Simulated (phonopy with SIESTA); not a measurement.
# How the atoms of GeCl₂ vibrate

GeCl₂ in the cubic space group Fm3̄m; a = 6.411 Å. The arrows show how the atoms move in one of the vibrations at the zone centre; half a period later all arrows turn round. Modes computed with LDA in SIESTA and phonopy by finite displacements in a 1 × 1 × 1 supercell (6 × 6 × 6 k-points for the unit cell).

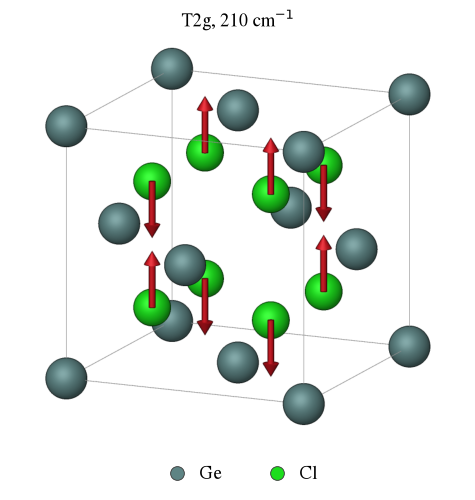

The T2g mode at 210 cm⁻¹ is threefold, so the motion can also point elsewhere; in it the Ge atom stays at rest and the Cl atoms move.

The structure was drawn up for calculations; no measured crystal of this kind stands behind it.

Cost of the run (SIESTA, forces on displaced supercells, LDA, GeCl2, 3 atoms, k-mesh 6×6×6, basis TZP, supercell 1×1×1): 29 s of wall time on 4 threads of Arm Neoverse V1, shared host.
